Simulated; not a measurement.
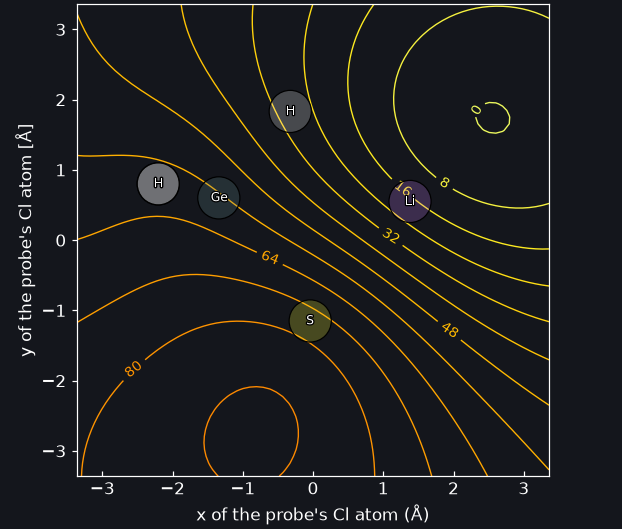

Energy landscape of GeH₃LiS (SMILES [Li][S][GeH3]) with the probe Cl-. The probe is moved over a plane parallel to the molecule's main plane, 3.95 Å above it. Coordinates scanned: (1) x of the probe's Cl atom; (2) y of the probe's Cl atom. Nothing is relaxed (molecule and probe rigid). The grid has 13 × 13 points. Energies: kJ/mol, counted from the lowest grid point. Theory: RHF/def2-SVPD.

Drawn: contour lines labelled in kJ/mol, labelled circles for the molecule's atoms, projected on the plane. Between grid points the surface is interpolated. 

Where are the wells?

Answer. The lowest grid point is at x of the probe's Cl atom = 2.80 Å, y of the probe's Cl atom = 1.68 Å. No other kind of well shows on this grid. The highest grid point, x of the probe's Cl atom = −1.12 Å, y of the probe's Cl atom = −2.80 Å, lies 89 kJ/mol above the lowest. Fitted over the points near the minimum, the curvatures are about 0.079 and 0.1 eV/Å² along the soft and the stiff direction.

Time for the 169 points that were run: 12 min on 1 thread of AMD EPYC 7R13 Processor (Zen 3), on a shared host.
